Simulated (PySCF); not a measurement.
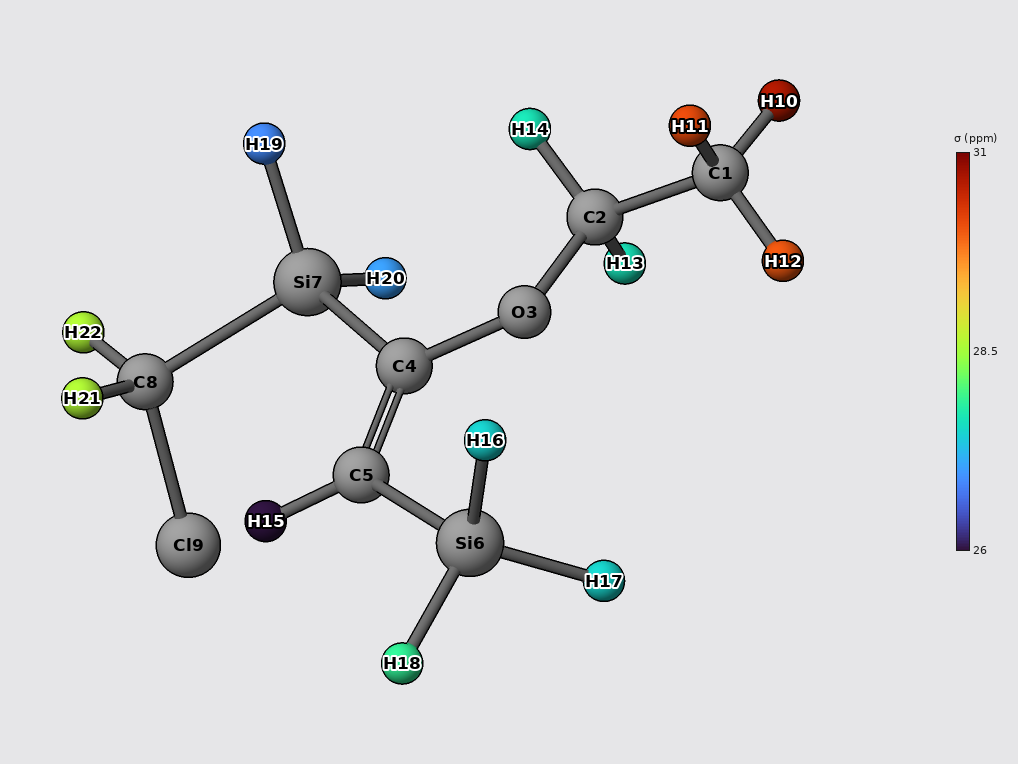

Atoms are coloured by their isotropic NMR shieldings (H only, the others grey). The geometry was computed by an optimisation with GFN2-xTB. No frequency run is at hand to confirm it as a minimum. Level of theory: GIAO PBE0/pcSseg-1 NMR shielding, non-relativistic, gas phase (PySCF 2.14.0).

### Which H atom is the most shielded (lowest chemical shift)?

H10 (30.63 ppm).

### Which H atom is the least shielded (highest chemical shift)?

H15 (26.04 ppm).

### How wide is the range of H shifts?

4.59 ppm.

List the isotropic NMR shieldings of the H atoms.

| atom | σ (ppm) |
| --- | --- |
| H10 | 30.63 |
| H11 | 30.11 |
| H12 | 30.02 |
| H13 | 27.64 |
| H14 | 27.67 |
| H15 | 26.04 |
| H16 | 27.48 |
| H17 | 27.49 |
| H18 | 27.88 |
| H19 | 26.88 |
| H20 | 27.05 |
| H21 | 28.62 |
| H22 | 28.60 |

The geometry is semi-empirical. Around Si such bond lengths and angles can be off by a tenth of an ångström or more and by several degrees, and values that hang on the shape move with them.

Timing: the PBE0/pcSseg-1 NMR shielding run behind this (22 atoms in its input) needed 1.9 min of wall time on one thread of Arm Neoverse N1, with a peak memory of 1 GiB. The host was shared, so the time is rough.
